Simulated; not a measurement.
# Layer-resolved density of states of Ba/Al(111)

The density of states of Ba/Al(111), projected onto the atoms of each layer (RPBE, 6 × 6 k-points in the plane). Symbols along the top name the layers, the dashed line is the Fermi level. The brightest or darkest 1 % of values share one colour.

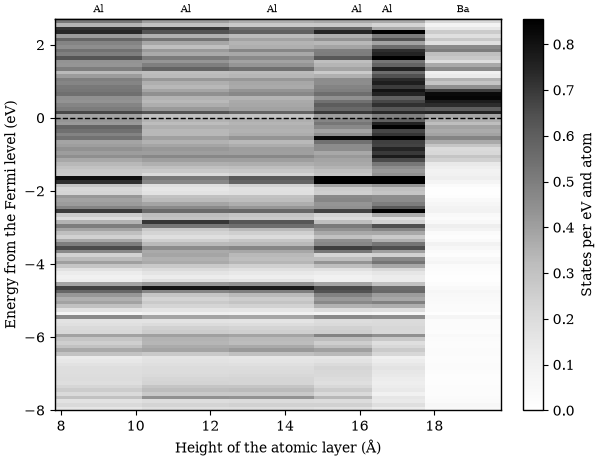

Within 1 eV of the Fermi level the Al layer at 16.7 Å (one atom a cell, where full layers have four) has the most states, 0.71 per eV and atom, and the Al layers at 11.3 and 13.6 Å the fewest, 0.38. There is one Ba atom to 28.4 Å² of surface. Ba sits on the upper face alone, at bridge sites; whether it would rather sit elsewhere isn't told here. The lower face is bare. Only some of the empty bands were computed, so the map stops below the last of them and may lack states near its top.

Cost of the run (relaxation of atoms and DOS, RPBE, BaAl16, 17 atoms, k-mesh 6×6×1, cutoff 420 eV): 2.4 min of wall time on 4 threads of Arm Neoverse V1, shared host.
